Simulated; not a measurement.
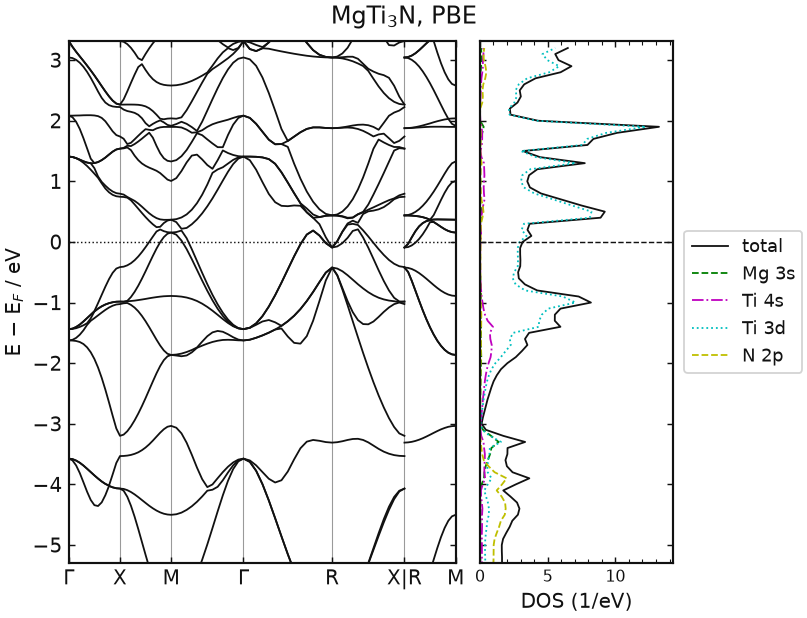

Band structure and density of states. Energies are counted from the Fermi level. The partial curves are projected on Löwdin-orthogonalised atomic shells.

Structure: MgTi₃N, space group Pm-3m (No. 221), 5 atoms in the cell; a = 4.19 Å, b = 4.19 Å, c = 4.19 Å, α = 90.00°, β = 90.00°, γ = 90.00°.

DFT PBE, scalar-relativistic, plane waves, PAW, no spin polarisation, 10×10×10 k mesh, 420 eV cutoff, Gaussian smearing of 0.1 eV.

### Metal, semiconductor or insulator?

A metal: bands cross the Fermi level along this path.

### On which lines of the path do bands cross the Fermi level?

Bands cross the Fermi level on X–M, M–Γ, Γ–R, R–X and R–M, and not on Γ–X.

### What carries the states at the Fermi level?

By projected weight, the states within 0.3 eV of the Fermi level are Ti 3d almost alone.

The structure is an invented one, so it need not be a known or stable phase. The electron count is odd and the run has no spin polarisation, so a magnetic state may lie lower.

The PBE single point behind this (5 atoms in its input) took 73 s of wall time on one thread of Intel Xeon at 2.7 GHz, with a peak memory of 0.47 GiB. Command: `dft run input.yaml --threads 1 --pin off --max-ram 2560MiB --backend cpu --events-out ev --progress --plain --runs-dir out`. The host was shared, and the program was a development build.
